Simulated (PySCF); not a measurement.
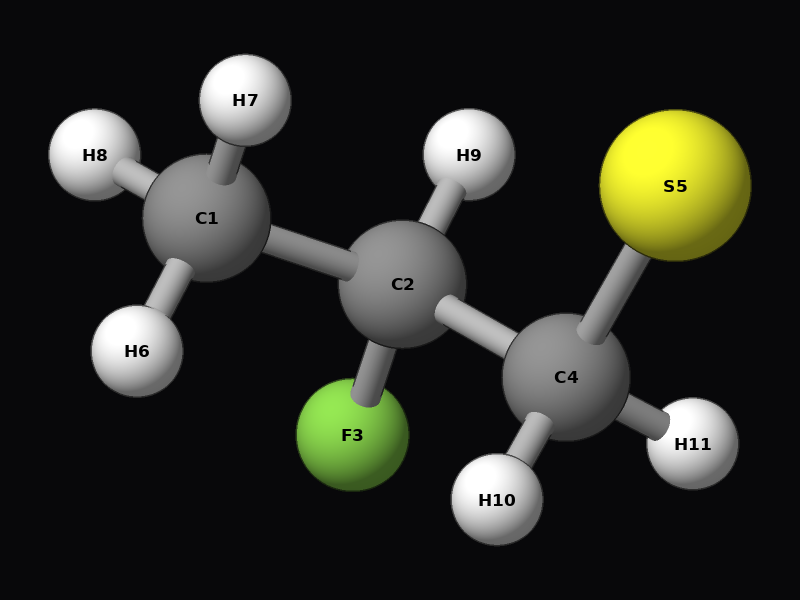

The questions are on Mulliken spin populations. State: neutral, doublet. The geometry was computed by an optimisation with GFN2-xTB. No frequency run is at hand to confirm it as a minimum. Level of theory: UKS B3LYP, pcH-1 on C F H S, non-relativistic (PySCF 2.14.0).

Q: Which atom carries the largest spin population?

A: S5 (0.97 e).

Q: Which atom has the lowest spin population?

A: C4 (−0.04 e); a negative value comes from spin polarisation.

Give the Mulliken spin populations atom by atom.

```
atom  value (e)
  C1       0.01
  C2       0.00
  F3       0.00
  C4      −0.04
  S5       0.97
  H6       0.00
  H7       0.00
  H8       0.00
  H9       0.00
 H10       0.03
 H11       0.03
```

The run warned: orbitally degenerate or nearly so: second-order g, spin-orbit hyperfine and D do not apply.

Mulliken values depend strongly on the basis set.

Time and hardware: the PySCF run behind this (11 atoms in its input) took 31 s of wall time on one thread of Arm Neoverse V1, with a peak memory of 0.68 GiB. The host was shared, so the time is rough.
